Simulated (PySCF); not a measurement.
**Pt(CO)2: forces at shaken geometries**

Aim: move all atoms of relaxed Pt(CO)2 at random and read energies and forces. The species was built from a template and needn't be a known compound.

The runs use PySCF 2.14.0; PBE0, Pt def2-SVP with ECP60, C def2-SVP, O def2-SVP; scalar-relativistic core potentials, no spin–orbit coupling.

3 further runs of the same task are left out: 2 for a known fault of the program, 1 that didn't finish.

**1. Where the work starts**

5 atoms, charge 0, spin multiplicity 1.

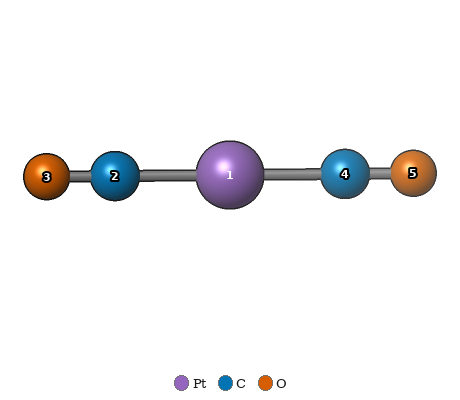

The geometry (platinum purple, carbon blue, oxygen orange); atoms are numbered from 1 in the order of the file.

Geometry (Å):

```
Pt    0.00000    0.00000    0.00000
C     0.00000    0.00000    1.91323
O     0.00000    0.00000    3.04889
C     0.00000    0.00000   -1.91323
O     0.00000    0.00000   -3.04889
```

Formal oxidation states: Pt +0. An earlier session relaxed this geometry at PBE0, Pt def2-SVP with ECP60, C def2-SVP, O def2-SVP (singlet, point group D∞h).

Its energy there is -345.633936 Eh.

**2. Atoms moved at random, σ = 0.06 Å**

run.py (the lines that set the calculation) reads:

```python
mol = gto.M(atom='''
Pt     0.10148     0.04050     0.02740
C     -0.07425    -0.00187     1.83893
O      0.06309    -0.05919     3.02466
C     -0.00104    -0.01347    -1.88041
O     -0.08927     0.03403    -3.01058''',
    basis={'Pt': 'def2-SVP', 'C': 'def2-SVP', 'O': 'def2-SVP'},
    ecp={'Pt': 'def2-SVP'},
    charge=0, spin=0)
mf = dft.RKS(mol, xc='PBE0')
mf.grids.atom_grid = (50, 194)
mf = mf.density_fit()  # fitting sets: Pt def2-universal-JKFIT, C def2-universal-JKFIT, O def2-universal-JKFIT
mf.conv_tol = 1e-08; mf.max_cycle = 55
mf.kernel(dm0)  # dm0: the density of the relaxed state
```

The run is started by

```sh
$ OMP_NUM_THREADS=2 python run.py
```

The log of the run:

```text
init E= -345.53191338742
  HOMO = -0.285074877214137  LUMO = -0.135844309188454  gap/eV = 4.06077
cycle= 1 E= -345.599597437704  delta_E= -0.0677  |g|= 0.288  |ddm|= 0.629
  HOMO = -0.302411388865604  LUMO = -0.107174027858387  gap/eV = 5.31268
cycle= 2 E= -345.518933801459  delta_E= 0.0807  |g|= 0.669  |ddm|= 0.814
  HOMO = -0.268026444487896  LUMO = -0.0977929976848523  gap/eV = 4.63229
cycle= 3 E= -345.618704440948  delta_E= -0.0998  |g|= 0.106  |ddm|= 0.539
  HOMO = -0.27196507185527  LUMO = -0.100503288549514  gap/eV = 4.66571
cycle= 4 E= -345.621155015513  delta_E= -0.00245  |g|= 0.031  |ddm|= 0.108
  HOMO = -0.272224102455663  LUMO = -0.10189676674931  gap/eV = 4.63484
cycle= 5 E= -345.621345334749  delta_E= -0.00019  |g|= 0.00477  |ddm|= 0.0247
  HOMO = -0.271679116509405  LUMO = -0.101215280510315  gap/eV = 4.63856
cycle= 6 E= -345.62135146586  delta_E= -6.13e-06  |g|= 0.00215  |ddm|= 0.00768
  HOMO = -0.271713787373928  LUMO = -0.101222241827968  gap/eV = 4.63931
cycle= 7 E= -345.621352207292  delta_E= -7.41e-07  |g|= 0.00124  |ddm|= 0.00215
  HOMO = -0.271765143291271  LUMO = -0.101259679298811  gap/eV = 4.63969
cycle= 8 E= -345.621352536263  delta_E= -3.29e-07  |g|= 0.000357  |ddm|= 0.0013
  HOMO = -0.271740053378783  LUMO = -0.10125925161511  gap/eV = 4.63902
cycle= 9 E= -345.621352561295  delta_E= -2.5e-08  |g|= 0.000155  |ddm|= 0.000508
  HOMO = -0.271751982040098  LUMO = -0.101258113645232  gap/eV = 4.63937
cycle= 10 E= -345.621352567154  delta_E= -5.86e-09  |g|= 4.59e-05  |ddm|= 0.000186
  HOMO = -0.271740677078955  LUMO = -0.101255561444733  gap/eV = 4.63914
Extra cycle  E= -345.621352566362  delta_E= 7.92e-10  |g|= 7.63e-05  |ddm|= 0.000116
converged SCF energy = -345.621352566362
```

Wall time 1.8 s (2 threads of Arm Neoverse V2, shared host).

It gives: E = -345.621353 Eh (+0.342 eV from the relaxed state), HOMO -7.39 eV, LUMO -2.76 eV, Mulliken charge on Pt1 -0.17 e, largest force component 7.453 eV/Å. 

```
atom      Fx      Fy  Fz (eV/Å)
 Pt1  -0.288  -0.057     -1.301
  C2   1.305  -0.288      7.453
  O3  -1.110   0.257     -5.336
  C4   0.206   0.249     -0.783
  O5  -0.112  -0.161     -0.034
```

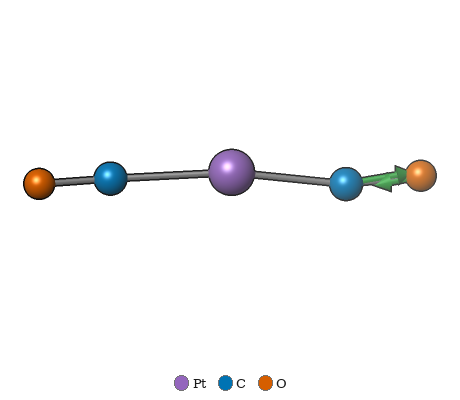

Forces as arrows, the longest for the largest force.

**3. Atoms moved at random, σ = 0.1 Å**

run.py (the lines that set the calculation) reads:

```python
mol = gto.M(atom='''
Pt     0.07361     0.05628    -0.10201
C     -0.03331    -0.00232     1.89886
O     -0.04105    -0.07662     3.00713
C     -0.06292     0.07251    -1.78924
O      0.06367    -0.04986    -3.01473''',
    basis={'Pt': 'def2-SVP', 'C': 'def2-SVP', 'O': 'def2-SVP'},
    ecp={'Pt': 'def2-SVP'},
    charge=0, spin=0)
mf = dft.RKS(mol, xc='PBE0')
mf.grids.atom_grid = (50, 194)
mf = mf.density_fit()  # fitting sets: Pt def2-universal-JKFIT, C def2-universal-JKFIT, O def2-universal-JKFIT
mf.conv_tol = 1e-08; mf.max_cycle = 55
mf.kernel(dm0)  # dm0: the density of the relaxed state
```

The run is started by

```sh
$ OMP_NUM_THREADS=2 python run.py
```

The log of the run:

```text
init E= -345.514789697703
  HOMO = -0.29120443062331  LUMO = -0.143864291385678  gap/eV = 4.00933
cycle= 1 E= -345.49742448837  delta_E= 0.0174  |g|= 0.615  |ddm|=    1
  HOMO = -0.248345679146979  LUMO = -0.145310553924076  gap/eV = 2.80373
cycle= 2 E= -344.848555654717  delta_E= 0.649  |g|= 1.75  |ddm|= 1.99
  HOMO = -0.276837254563002  LUMO = -0.103666168009317  gap/eV = 4.71223
cycle= 3 E= -345.574573607827  delta_E= -0.726  |g|= 0.291  |ddm|=  1.4
  HOMO = -0.27214655996616  LUMO = -0.103276889527676  gap/eV = 4.59518
cycle= 4 E= -345.588362360071  delta_E= -0.0138  |g|= 0.147  |ddm|= 0.321
  HOMO = -0.274830653009842  LUMO = -0.105618878869336  gap/eV = 4.60449
cycle= 5 E= -345.592301498827  delta_E= -0.00394  |g|= 0.0242  |ddm|= 0.0937
  HOMO = -0.273739757526066  LUMO = -0.104124609022323  gap/eV = 4.61546
cycle= 6 E= -345.592407375117  delta_E= -0.000106  |g|= 0.0119  |ddm|= 0.0209
  HOMO = -0.273652878416016  LUMO = -0.103662605430802  gap/eV = 4.62567
cycle= 7 E= -345.59243444285  delta_E= -2.71e-05  |g|= 0.00293  |ddm|= 0.00776
  HOMO = -0.273406157150465  LUMO = -0.10371501153118  gap/eV = 4.61753
cycle= 8 E= -345.592436272157  delta_E= -1.83e-06  |g|= 0.00115  |ddm|= 0.0038
  HOMO = -0.273566384369547  LUMO = -0.103762363213973  gap/eV = 4.62060
cycle= 9 E= -345.592436587193  delta_E= -3.15e-07  |g|= 0.000361  |ddm|= 0.00155
  HOMO = -0.27353972509113  LUMO = -0.1037675813832  gap/eV = 4.61974
cycle= 10 E= -345.592436625096  delta_E= -3.79e-08  |g|= 0.000147  |ddm|= 0.000571
  HOMO = -0.273542379696429  LUMO = -0.103765778961498  gap/eV = 4.61986
cycle= 11 E= -345.592436630239  delta_E= -5.14e-09  |g|= 1.25e-05  |ddm|= 0.000164
  HOMO = -0.27354305781853  LUMO = -0.103766029408555  gap/eV = 4.61987
Extra cycle  E= -345.59243663027  delta_E= -3.1e-11  |g|= 2.26e-05  |ddm|= 5.03e-05
converged SCF energy = -345.59243663027
```

It took 1.9 s on 2 threads of Arm Neoverse V2, shared host.

It gives: E = -345.592437 Eh (+1.129 eV from the relaxed state), HOMO -7.44 eV, LUMO -2.82 eV, Mulliken charge on Pt1 -0.13 e, largest force component 14.118 eV/Å. 

```
atom      Fx      Fy  Fz (eV/Å)
 Pt1  -0.109   0.286      6.248
  C2   0.450  -0.015     -2.166
  O3  -0.252  -0.105      2.614
  C4   1.147  -1.119    -14.118
  O5  -1.236   0.953      7.422
```

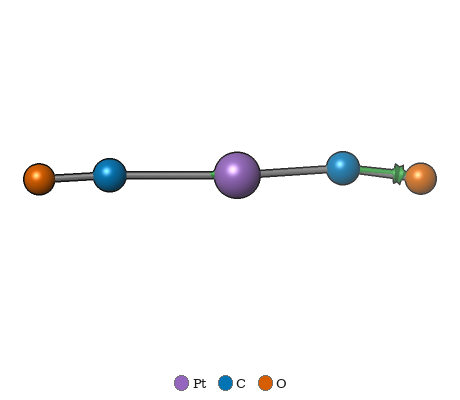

Forces as arrows, the longest for the largest force.

**4. Atoms moved at random, σ = 0.15 Å**

run.py (the lines that set the calculation) reads:

```python
mol = gto.M(atom='''
Pt     0.09020     0.23019    -0.09685
C      0.09044    -0.16854     1.78763
O     -0.22577    -0.14787     3.01727
C     -0.09123     0.03591    -1.94823
O      0.13636     0.05031    -2.75982''',
    basis={'Pt': 'def2-SVP', 'C': 'def2-SVP', 'O': 'def2-SVP'},
    ecp={'Pt': 'def2-SVP'},
    charge=0, spin=0)
mf = dft.RKS(mol, xc='PBE0')
mf.grids.atom_grid = (50, 194)
mf = mf.density_fit()  # fitting sets: Pt def2-universal-JKFIT, C def2-universal-JKFIT, O def2-universal-JKFIT
mf.conv_tol = 1e-08; mf.max_cycle = 55
mf.kernel(dm0)  # dm0: the density of the relaxed state
```

The run is started by

```sh
$ OMP_NUM_THREADS=2 python run.py
```

The log of the run:

```text
init E= -345.267340395273
  HOMO = -0.297926012071905  LUMO = -0.20454491834735  gap/eV = 2.54103
cycle= 1 E= -344.905294990745  delta_E= 0.362  |g|= 0.986  |ddm|= 1.77
  HOMO = -0.142206397380992  LUMO = -0.092550731287925  gap/eV = 1.35120
cycle= 2 E= -342.594326383322  delta_E= 2.31  |g|= 3.14  |ddm|= 3.37
  HOMO = -0.28090913558239  LUMO = -0.0649626608610631  gap/eV = 5.87620
cycle= 3 E= -345.090854726931  delta_E= -2.5  |g|= 0.571  |ddm|=  2.6
  HOMO = -0.245333406307008  LUMO = -0.0750421061157378  gap/eV = 4.63386
cycle= 4 E= -345.104159011784  delta_E= -0.0133  |g|= 0.583  |ddm|= 0.772
  HOMO = -0.25478318768804  LUMO = -0.075752993146988  gap/eV = 4.87166
cycle= 5 E= -345.169624954076  delta_E= -0.0655  |g|= 0.0591  |ddm|= 0.327
  HOMO = -0.259150700140251  LUMO = -0.0826382948441905  gap/eV = 4.80315
cycle= 6 E= -345.170457515551  delta_E= -0.000833  |g|= 0.0376  |ddm|= 0.0935
  HOMO = -0.254994347419267  LUMO = -0.0813486196811441  gap/eV = 4.72514
cycle= 7 E= -345.170747029417  delta_E= -0.00029  |g|= 0.0113  |ddm|= 0.0438
  HOMO = -0.256264153050323  LUMO = -0.0816298322963886  gap/eV = 4.75204
cycle= 8 E= -345.170775820393  delta_E= -2.88e-05  |g|= 0.00314  |ddm|= 0.0117
  HOMO = -0.256191398988441  LUMO = -0.0814309003238905  gap/eV = 4.75548
cycle= 9 E= -345.170777746875  delta_E= -1.93e-06  |g|= 0.000992  |ddm|= 0.003
  HOMO = -0.256213036261695  LUMO = -0.0814231651093694  gap/eV = 4.75627
cycle= 10 E= -345.170777959969  delta_E= -2.13e-07  |g|= 0.000214  |ddm|= 0.00104
  HOMO = -0.256198916352334  LUMO = -0.0814257819064201  gap/eV = 4.75582
cycle= 11 E= -345.170777971824  delta_E= -1.19e-08  |g|= 8.41e-05  |ddm|= 0.000311
  HOMO = -0.256197317257939  LUMO = -0.0814283032242541  gap/eV = 4.75571
cycle= 12 E= -345.170777973869  delta_E= -2.04e-09  |g|= 1.28e-05  |ddm|= 0.000145
  HOMO = -0.256199700484524  LUMO = -0.081428188765974  gap/eV = 4.75578
Extra cycle  E= -345.170777973841  delta_E= 2.74e-11  |g|= 2.14e-05  |ddm|= 4.28e-05
converged SCF energy = -345.170777973841
```

It took 1.9 s on 2 threads of Arm Neoverse V2, shared host.

Result: E = -345.170778 Eh (+12.603 eV from the relaxed state), HOMO -6.97 eV, LUMO -2.22 eV, Mulliken charge on Pt1 -0.18 e, largest force component 106.102 eV/Å. 

```
atom       Fx      Fy  Fz (eV/Å)
 Pt1   -0.256  -1.299      3.646
  C2   -2.707   1.677      8.892
  O3    2.658  -0.770     -9.622
  C4  -28.263  -0.726    103.186
  O5   28.568   1.118   -106.102
```

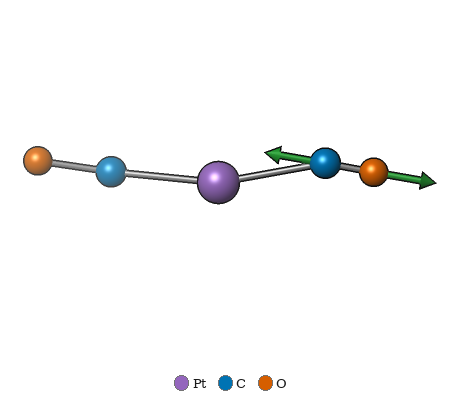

Forces as arrows, the longest for the largest force.

**5. The displacements side by side**

| σ (Å) | energy rise (eV) | harmonic estimate −½ F·u (eV) | largest force component (eV/Å) |
| --- | --- | --- | --- |
| 0.06 | 0.342 | 0.350 | 7.45 |
| 0.1 | 1.129 | 1.240 | 14.12 |
| 0.15 | 12.603 | 15.140 | 106.10 |

Every displacement raises the energy. For a harmonic well the rise equals −½ F·u; the two differ by at most 20 % here (a move with σ = 0.15 Å), from anharmonicity, the grid and the small forces left at the relaxed point. The bases are small and lack diffuse functions. Spin–orbit coupling is left out.
